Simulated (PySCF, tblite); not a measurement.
# C₂H₉O₃−, an ion with solvent molecules as drawn: NMR shifts, interaction energy, spin-spin couplings and core binding energies, part 2 of 4

tblite 0.8.0 and PySCF 2.14.0. Atoms count from 0, parts from 1. Earlier steps stand in the parts before.

### Step 5. Interaction energy: wB97M-D3(BJ)/def2-SVPD

The job: settings as JSON, then the geometry in Å.

```
{"job": {"kind": "inter", "xc": "wB97M-D3(BJ)", "basis": "def2-SVPD", "pairs": true}, "charge": -1, "multiplicity": 1, "parts": [{"atoms": "0-1", "charge": -1, "multiplicity": 1}, {"atoms": "2-7", "charge": 0, "multiplicity": 1}, {"atoms": "8-13", "charge": 0, "multiplicity": 1}]}
O      0.432018     0.203066    -0.521908
H      1.203888    -0.324838    -0.305152
C      0.970391     3.307326     0.752880
O      1.512194     2.526817    -0.228145
H     -0.094040     3.579969     0.554012
H      0.971793     2.827750     1.763970
H      1.507771     4.279498     0.886615
H      0.793854     1.152684    -0.428431
C      4.695597     2.629001    -0.066764
O      3.781439     1.713377     0.405684
H      4.623563     2.791341    -1.164495
H      4.595112     3.632656     0.404712
H      5.726086     2.280717     0.141265
H      2.816494     2.047110     0.143414
```

Method: wB97M-D3(BJ)/def2-SVPD interaction energy, counterpoise and uncorrected, gas phase.

The program printed:

```text
part 1, own basis, geometry of the cluster
coarse grid: 7656 points
cycle   1  E = -75.5643671861  dE = -9.478e-02  |g| = 9.175e-01  |ddm| = 1.072e+00
cycle   2  E = -75.1433646199  dE =  4.210e-01  |g| = 1.693e+00  |ddm| = 1.677e+00
cycle   3  E = -75.7625577708  dE = -6.192e-01  |g| = 3.625e-02  |ddm| = 1.092e+00
cycle   4  E = -75.7629275457  dE = -3.698e-04  |g| = 1.217e-02  |ddm| = 7.035e-02
cycle   5  E = -75.7629570167  dE = -2.947e-05  |g| = 4.187e-03  |ddm| = 2.213e-02
cycle   6  E = -75.7629616496  dE = -4.633e-06  |g| = 5.097e-04  |ddm| = 1.087e-02
final grid: 16584 points
cycle   7  E = -75.7629536034  dE = -1.232e-07  |g| = 5.426e-04  |ddm| = 1.723e-03
cycle   8  E = -75.7629535702  dE =  3.322e-08  |g| = 7.800e-04  |ddm| = 1.012e-03
cycle   9  E = -75.7629536852  dE = -1.149e-07  |g| = 4.657e-05  |ddm| = 4.172e-04
cycle  10  E = -75.7629536884  dE = -3.221e-09  |g| = 2.058e-06  |ddm| = 3.438e-04
cycle  11  E = -75.7629536884  dE = -2.203e-12  |g| = 5.107e-07  |ddm| = 5.022e-06
converged SCF energy = -75.7629536884

part 2, own basis, geometry of the cluster
coarse grid: 20248 points
cycle   1  E = -115.4421540576  dE = -6.523e-02  |g| = 6.170e-01  |ddm| = 2.292e+00
cycle   2  E = -115.3447942456  dE =  9.736e-02  |g| = 9.867e-01  |ddm| = 1.057e+00
cycle   3  E = -115.5417196808  dE = -1.969e-01  |g| = 4.263e-02  |ddm| = 5.760e-01
cycle   4  E = -115.5422130614  dE = -4.934e-04  |g| = 2.548e-02  |ddm| = 6.452e-02
cycle   5  E = -115.5423852614  dE = -1.722e-04  |g| = 7.284e-03  |ddm| = 2.533e-02
cycle   6  E = -115.5424066027  dE = -2.134e-05  |g| = 1.734e-03  |ddm| = 1.205e-02
cycle   7  E = -115.5424094748  dE = -2.872e-06  |g| = 4.288e-04  |ddm| = 4.427e-03
final grid: 43904 points
cycle   8  E = -115.5423938804  dE = -2.381e-07  |g| = 2.201e-04  |ddm| = 1.423e-03
cycle   9  E = -115.5423939371  dE = -5.665e-08  |g| = 1.570e-04  |ddm| = 5.130e-04
cycle  10  E = -115.5423939497  dE = -1.258e-08  |g| = 1.049e-04  |ddm| = 2.035e-04
cycle  11  E = -115.5423939587  dE = -8.990e-09  |g| = 2.497e-05  |ddm| = 2.636e-04
cycle  12  E = -115.5423939589  dE = -2.690e-10  |g| = 3.582e-06  |ddm| = 4.499e-05
converged SCF energy = -115.5423939589

part 3, own basis, geometry of the cluster
coarse grid: 20248 points
cycle   1  E = -115.5991767165  dE =  2.066e-02  |g| = 5.107e-01  |ddm| = 2.372e+00
cycle   2  E = -115.5954877499  dE =  3.689e-03  |g| = 5.669e-01  |ddm| = 7.192e-01
cycle   3  E = -115.6525220289  dE = -5.703e-02  |g| = 2.986e-02  |ddm| = 3.470e-01
cycle   4  E = -115.6527090277  dE = -1.870e-04  |g| = 7.418e-03  |ddm| = 3.312e-02
cycle   5  E = -115.6527241354  dE = -1.511e-05  |g| = 2.556e-03  |ddm| = 1.225e-02
cycle   6  E = -115.6527258597  dE = -1.724e-06  |g| = 5.072e-04  |ddm| = 3.689e-03
final grid: 43904 points
cycle   7  E = -115.6526868347  dE = -8.546e-08  |g| = 3.546e-04  |ddm| = 1.684e-03
cycle   8  E = -115.6526868514  dE = -1.672e-08  |g| = 2.844e-04  |ddm| = 7.011e-04
cycle   9  E = -115.6526868692  dE = -1.777e-08  |g| = 3.595e-05  |ddm| = 2.667e-04
cycle  10  E = -115.6526868696  dE = -4.169e-10  |g| = 2.145e-05  |ddm| = 4.905e-05
converged SCF energy = -115.6526868696

part 1, own basis, relaxed alone
coarse grid: 7656 points
cycle   1  E = -75.5642288892  dE = -9.777e-02  |g| = 9.175e-01  |ddm| = 1.069e+00
cycle   2  E = -75.1410679928  dE =  4.232e-01  |g| = 1.695e+00  |ddm| = 1.676e+00
cycle   3  E = -75.7625849858  dE = -6.215e-01  |g| = 3.619e-02  |ddm| = 1.091e+00
cycle   4  E = -75.7629525231  dE = -3.675e-04  |g| = 1.216e-02  |ddm| = 7.035e-02
cycle   5  E = -75.7629816962  dE = -2.917e-05  |g| = 4.180e-03  |ddm| = 2.205e-02
cycle   6  E = -75.7629862482  dE = -4.552e-06  |g| = 5.067e-04  |ddm| = 1.080e-02
final grid: 16584 points
cycle   7  E = -75.7629737602  dE = -1.171e-07  |g| = 5.427e-04  |ddm| = 1.698e-03
cycle   8  E = -75.7629737255  dE =  3.475e-08  |g| = 7.816e-04  |ddm| = 1.004e-03
cycle   9  E = -75.7629738410  dE = -1.155e-07  |g| = 4.569e-05  |ddm| = 4.179e-04
cycle  10  E = -75.7629738441  dE = -3.105e-09  |g| = 2.067e-06  |ddm| = 3.384e-04
cycle  11  E = -75.7629738441  dE = -2.046e-12  |g| = 5.146e-07  |ddm| = 4.893e-06
converged SCF energy = -75.7629738441

part 2, own basis, relaxed alone
coarse grid: 20248 points
cycle   1  E = -115.6072519120  dE =  5.701e-02  |g| = 5.187e-01  |ddm| = 2.416e+00
cycle   2  E = -115.6054021372  dE =  1.850e-03  |g| = 5.616e-01  |ddm| = 7.255e-01
cycle   3  E = -115.6608122997  dE = -5.541e-02  |g| = 2.810e-02  |ddm| = 3.492e-01
cycle   4  E = -115.6609810856  dE = -1.688e-04  |g| = 6.492e-03  |ddm| = 3.136e-02
cycle   5  E = -115.6609934201  dE = -1.233e-05  |g| = 2.045e-03  |ddm| = 1.130e-02
cycle   6  E = -115.6609945181  dE = -1.098e-06  |g| = 4.683e-04  |ddm| = 3.240e-03
final grid: 43904 points
cycle   7  E = -115.6609775665  dE = -6.646e-08  |g| = 3.543e-04  |ddm| = 1.748e-03
cycle   8  E = -115.6609775816  dE = -1.514e-08  |g| = 2.723e-04  |ddm| = 6.855e-04
cycle   9  E = -115.6609775979  dE = -1.624e-08  |g| = 2.856e-05  |ddm| = 2.745e-04
cycle  10  E = -115.6609775981  dE = -2.088e-10  |g| = 1.448e-05  |ddm| = 4.366e-05
converged SCF energy = -115.6609775981

part 3, own basis, relaxed alone: E = -115.6609775981 (as before)

cluster
final grid: 104392 points
cycle   1  E = -307.1447858420  dE = -2.920e-01  |g| = 1.984e-01  |ddm| = 2.036e+00
cycle   2  E = -307.1644960134  dE = -1.971e-02  |g| = 1.226e-01  |ddm| = 5.091e-01
cycle   3  E = -307.1676386068  dE = -3.143e-03  |g| = 6.034e-02  |ddm| = 1.521e-01
cycle   4  E = -307.1688055900  dE = -1.167e-03  |g| = 1.261e-02  |ddm| = 1.105e-01
cycle   5  E = -307.1688568895  dE = -5.130e-05  |g| = 6.508e-03  |ddm| = 2.663e-02
cycle   6  E = -307.1688674351  dE = -1.055e-05  |g| = 1.612e-03  |ddm| = 1.002e-02
cycle   7  E = -307.1688689925  dE = -1.557e-06  |g| = 2.677e-04  |ddm| = 7.301e-03
cycle   8  E = -307.1688690825  dE = -8.998e-08  |g| = 1.048e-04  |ddm| = 2.619e-03
cycle   9  E = -307.1688690911  dE = -8.644e-09  |g| = 3.961e-05  |ddm| = 1.018e-03
cycle  10  E = -307.1688690919  dE = -7.877e-10  |g| = 1.655e-05  |ddm| = 3.378e-04
converged SCF energy = -307.1688690919

part 1 in the basis of the cluster
final grid: 104392 points
cycle   1  E = -75.7638134503  dE = -8.540e-04  |g| = 6.255e-03  |ddm| = 4.683e-01
cycle   2  E = -75.7638623459  dE = -4.890e-05  |g| = 3.017e-03  |ddm| = 1.372e-01
cycle   3  E = -75.7638698470  dE = -7.501e-06  |g| = 3.213e-03  |ddm| = 5.201e-02
cycle   4  E = -75.7638740477  dE = -4.201e-06  |g| = 3.909e-04  |ddm| = 3.174e-02
cycle   5  E = -75.7638746104  dE = -5.626e-07  |g| = 1.079e-04  |ddm| = 1.945e-02
cycle   6  E = -75.7638746440  dE = -3.368e-08  |g| = 3.201e-05  |ddm| = 3.466e-03
cycle   7  E = -75.7638746468  dE = -2.733e-09  |g| = 9.885e-06  |ddm| = 6.827e-04
cycle   8  E = -75.7638746470  dE = -1.878e-10  |g| = 2.084e-06  |ddm| = 1.881e-04
converged SCF energy = -75.7638746470

part 2 in the basis of the cluster
final grid: 104392 points
cycle   1  E = -115.5434080331  dE = -1.041e-03  |g| = 5.913e-03  |ddm| = 7.825e-01
cycle   2  E = -115.5434261023  dE = -1.807e-05  |g| = 1.399e-03  |ddm| = 1.077e-01
cycle   3  E = -115.5434266948  dE = -5.925e-07  |g| = 1.450e-03  |ddm| = 1.996e-02
cycle   4  E = -115.5434271010  dE = -4.062e-07  |g| = 2.190e-04  |ddm| = 1.874e-03
cycle   5  E = -115.5434271166  dE = -1.559e-08  |g| = 8.084e-05  |ddm| = 8.950e-04
cycle   6  E = -115.5434271193  dE = -2.692e-09  |g| = 1.325e-05  |ddm| = 3.294e-04
cycle   7  E = -115.5434271195  dE = -1.718e-10  |g| = 4.960e-06  |ddm| = 5.992e-05
converged SCF energy = -115.5434271195

part 3 in the basis of the cluster
final grid: 104392 points
cycle   1  E = -115.6533888927  dE = -7.063e-04  |g| = 4.555e-03  |ddm| = 7.196e-01
cycle   2  E = -115.6533986580  dE = -9.765e-06  |g| = 7.254e-04  |ddm| = 9.652e-02
cycle   3  E = -115.6533990038  dE = -3.459e-07  |g| = 2.400e-04  |ddm| = 1.612e-02
cycle   4  E = -115.6533990201  dE = -1.626e-08  |g| = 8.821e-05  |ddm| = 6.941e-04
cycle   5  E = -115.6533990227  dE = -2.627e-09  |g| = 3.253e-05  |ddm| = 3.572e-04
cycle   6  E = -115.6533990230  dE = -2.658e-10  |g| = 6.325e-06  |ddm| = 4.491e-05
converged SCF energy = -115.6533990230

parts 1 and 2 in the basis of the cluster
final grid: 104392 points
cycle   1  E = -191.4547744957  dE = -2.413e-01  |g| = 1.724e-01  |ddm| = 1.705e+00
cycle   2  E = -191.4705607455  dE = -1.579e-02  |g| = 1.006e-01  |ddm| = 4.141e-01
cycle   3  E = -191.4727787918  dE = -2.218e-03  |g| = 5.803e-02  |ddm| = 1.407e-01
cycle   4  E = -191.4737759896  dE = -9.972e-04  |g| = 1.182e-02  |ddm| = 1.009e-01
cycle   5  E = -191.4738305793  dE = -5.459e-05  |g| = 5.905e-03  |ddm| = 3.439e-02
cycle   6  E = -191.4738406070  dE = -1.003e-05  |g| = 1.682e-03  |ddm| = 1.278e-02
cycle   7  E = -191.4738427802  dE = -2.173e-06  |g| = 3.555e-04  |ddm| = 1.204e-02
cycle   8  E = -191.4738429684  dE = -1.882e-07  |g| = 1.718e-04  |ddm| = 4.743e-03
cycle   9  E = -191.4738429995  dE = -3.107e-08  |g| = 5.212e-05  |ddm| = 2.307e-03
cycle  10  E = -191.4738430027  dE = -3.184e-09  |g| = 1.579e-05  |ddm| = 9.146e-04
cycle  11  E = -191.4738430031  dE = -3.820e-10  |g| = 4.335e-06  |ddm| = 3.666e-04
converged SCF energy = -191.4738430031

parts 1 and 3 in the basis of the cluster
final grid: 104392 points
cycle   1  E = -191.4265839946  dE = -4.952e-03  |g| = 2.492e-02  |ddm| = 9.108e-01
cycle   2  E = -191.4269431132  dE = -3.591e-04  |g| = 1.346e-02  |ddm| = 1.896e-01
cycle   3  E = -191.4270089722  dE = -6.586e-05  |g| = 8.866e-03  |ddm| = 5.642e-02
cycle   4  E = -191.4270414315  dE = -3.246e-05  |g| = 2.959e-03  |ddm| = 3.061e-02
cycle   5  E = -191.4270520348  dE = -1.060e-05  |g| = 1.395e-03  |ddm| = 3.139e-02
cycle   6  E = -191.4270538272  dE = -1.792e-06  |g| = 5.730e-04  |ddm| = 1.254e-02
cycle   7  E = -191.4270542119  dE = -3.846e-07  |g| = 2.281e-04  |ddm| = 7.959e-03
cycle   8  E = -191.4270542548  dE = -4.299e-08  |g| = 6.567e-05  |ddm| = 2.742e-03
cycle   9  E = -191.4270542621  dE = -7.261e-09  |g| = 1.392e-05  |ddm| = 1.670e-03
cycle  10  E = -191.4270542625  dE = -3.704e-10  |g| = 3.926e-06  |ddm| = 3.688e-04
converged SCF energy = -191.4270542625

parts 2 and 3 in the basis of the cluster
final grid: 104392 points
cycle   1  E = -231.1989191464  dE = -2.832e-02  |g| = 6.047e-02  |ddm| = 1.276e+00
cycle   2  E = -231.2007209715  dE = -1.802e-03  |g| = 2.818e-02  |ddm| = 2.385e-01
cycle   3  E = -231.2009153068  dE = -1.943e-04  |g| = 1.993e-02  |ddm| = 5.443e-02
cycle   4  E = -231.2010097875  dE = -9.448e-05  |g| = 4.114e-03  |ddm| = 3.127e-02
cycle   5  E = -231.2010152621  dE = -5.475e-06  |g| = 2.052e-03  |ddm| = 7.812e-03
cycle   6  E = -231.2010165531  dE = -1.291e-06  |g| = 7.037e-04  |ddm| = 2.401e-03
cycle   7  E = -231.2010170825  dE = -5.294e-07  |g| = 2.543e-04  |ddm| = 2.122e-03
cycle   8  E = -231.2010172478  dE = -1.653e-07  |g| = 1.151e-04  |ddm| = 1.290e-03
cycle   9  E = -231.2010172824  dE = -3.458e-08  |g| = 4.002e-05  |ddm| = 7.284e-04
cycle  10  E = -231.2010172849  dE = -2.555e-09  |g| = 1.649e-05  |ddm| = 2.058e-04
cycle  11  E = -231.2010172852  dE = -2.727e-10  |g| = 5.109e-06  |ddm| = 6.199e-05
converged SCF energy = -231.2010172852

Interaction energy (kcal/mol)
  counterpoise     -133.067
  uncorrected      -134.756
  dispersion part    -2.440
  deformation        79.420
  binding           -53.647

Decomposition of the uncorrected value (kcal/mol)
  electrostatic    -124.168
  Pauli             190.220
  orbital          -198.369
  dispersion         -2.440

Charge of each part in the cluster: -0.613 -0.242 -0.145

Pairs (kcal/mol): 1-2 -105.065, 1-3 -6.402, 2-3 -4.360
  two-body sum -115.827, many-body rest -17.241
```

Run time: 79 s. Hardware: 1 thread of Intel Xeon 6975P-C, shared host; peak memory 0.78 GiB.

Contacts at this geometry (a selection, picked against the atoms' radii; other short pairs can be missing):

```
   atoms  distance (Å)  kind (by distance and angle)  angle (°)
 O0···H7          1.02              bonding distance          –
H13···O3          1.44                 hydrogen bond        179
```

The decomposition goes in steps from the parts' own densities: electrostatics between them unchanged, then the rise on making their orbitals orthogonal (called Pauli here; it holds the exchange-correlation between the parts too, so it can be small or negative at long range), then orbital relaxation, then the dispersion term. Charges of the parts share the cluster's density out in proportion to the parts' own densities.

The SCF energies in the log hold no dispersion term; the tabulated energies do.

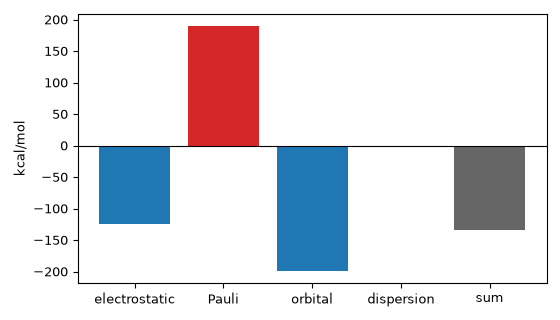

The terms of the uncorrected interaction energy.

The parts:

```
part  SMILES  deformation (kcal/mol)  HOMO alone (eV)  charge in the cluster (e)
   1   [OH-]                    0.01            -1.76                     -0.613
   2      CO                   74.20           -10.57                     -0.242
   3      CO                    5.21           -10.57                     -0.145
```

At this geometry H7 has moved to O0 of another part (1.02 Å), so this energy is mostly that of cutting a chemical bond between strained fragments, not an intermolecular interaction.

(Continued in part 3 of 4.)
